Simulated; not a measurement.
# Layer-resolved density of states of five layers of 1T-PtTe₂

The density of states of five layers of 1T-PtTe₂, projected onto the atoms of each layer (PBE-D3(BJ), 12 × 12 k-points in the plane). Symbols along the top name the layers, the dashed line is the Fermi level. The brightest or darkest 1 % of values share one colour.

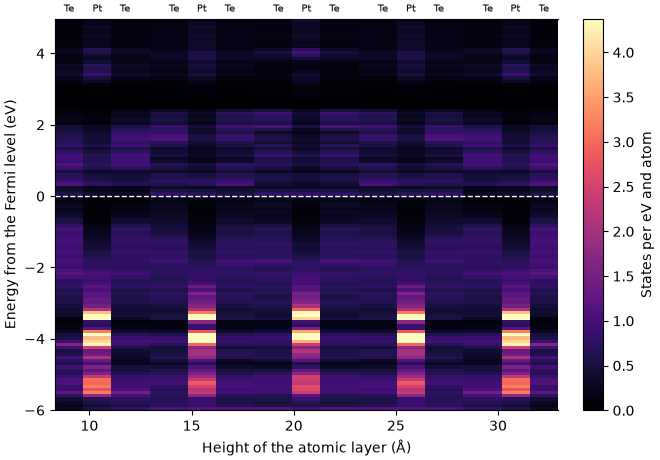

Within 1 eV of the Fermi level the Te layers at 9.0 and 32.2 Å have the most states, 0.58 per eV and atom, and the Pt layers at 10.4, 20.6 and 30.8 Å the fewest, 0.30. Spin–orbit coupling is left out. The sheet is a model: the run doesn't tell whether it can be made.

Unless a measurement is named, the values are calculated.

The run (SCF, bands and DOS, PBE-D3(BJ), Te2Pt, 15 atoms, k-mesh 12×12×1, cutoff 420 eV) took 2.6 min on 4 threads of Arm Neoverse V2, shared host.
